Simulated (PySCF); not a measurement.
The calculation's input:

```
{"job": {"kind": "nmr", "xc": "PBE0", "basis": "pcSseg-1", "pop": false}, "charge": 0, "multiplicity": 1}
C      3.057300    -0.041600    -0.038200
O      1.760000    -0.541400    -0.076600
Si     0.443000     0.172500     0.538900
N     -0.604400     1.014300    -0.552900
C     -1.945300     0.717000    -0.096900
C     -2.017100    -0.718300     0.455300
N     -0.710900    -1.001700     0.989000
H      3.329400     0.255200     0.976900
H      3.160400     0.827100    -0.692400
H      3.732700    -0.828200    -0.376300
H      0.775300     1.113100     1.613600
H     -0.486500     0.850500    -1.541300
H     -2.680300     0.879600    -0.885100
H     -2.156700     1.407400     0.723600
H     -2.276600    -1.427100    -0.344300
H     -2.788600    -0.783400     1.230200
H     -0.598800    -1.882800     1.453100
```

Command:

```sh
OMP_NUM_THREADS=1 python probes_run.py task.json out
```

Geometry: GFN2-xTB, NEB image 0 of 0 to 8.

Level of theory: PBE0/pcSseg-1, SCF density, gas phase, non-relativistic (PySCF).

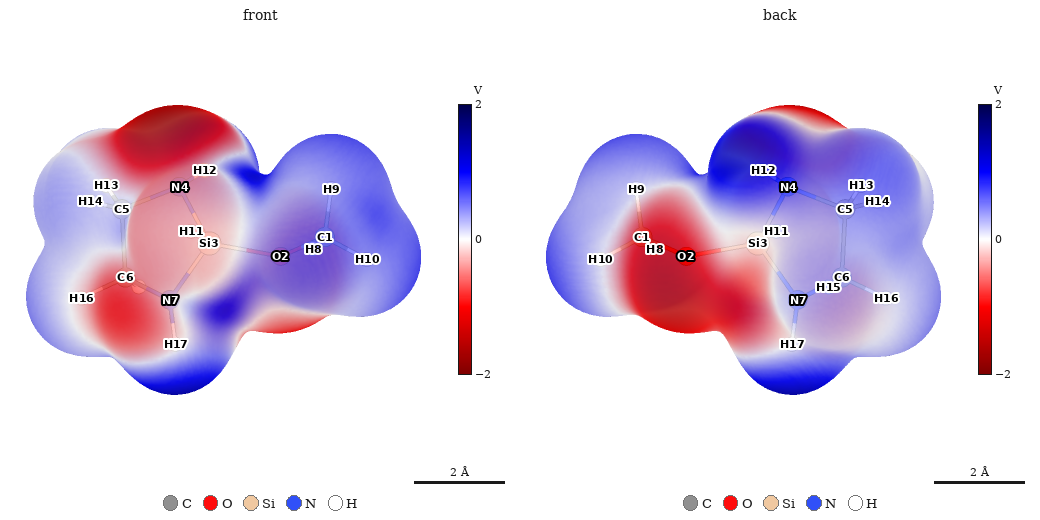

C3H10N2OSi (SMILES CO[SiH]1NCCN1). The molecular electrostatic potential painted on the density surface at 0.002 e/bohr³, seen from the front and from behind; red is negative and blue positive.

### Where is the surface potential most negative and most positive?

The most negative region (about −1.7 V, or −39 kcal/mol for a unit charge) lies over N4, the most positive (about +1.4 V, or +32 kcal/mol for a unit charge) over H12 and H17. N4 is a likely acceptor of a hydrogen bond.

### How polar is the molecule by this calculation?

Its dipole moment is 0.81 D.

Timing: the PBE0/pcSseg-1 NMR shielding run behind this (17 atoms in its input) took 26 s of wall time on one thread of Arm Neoverse V1, with a peak memory of 0.8 GiB. The host was shared with other jobs, which can slow a run.
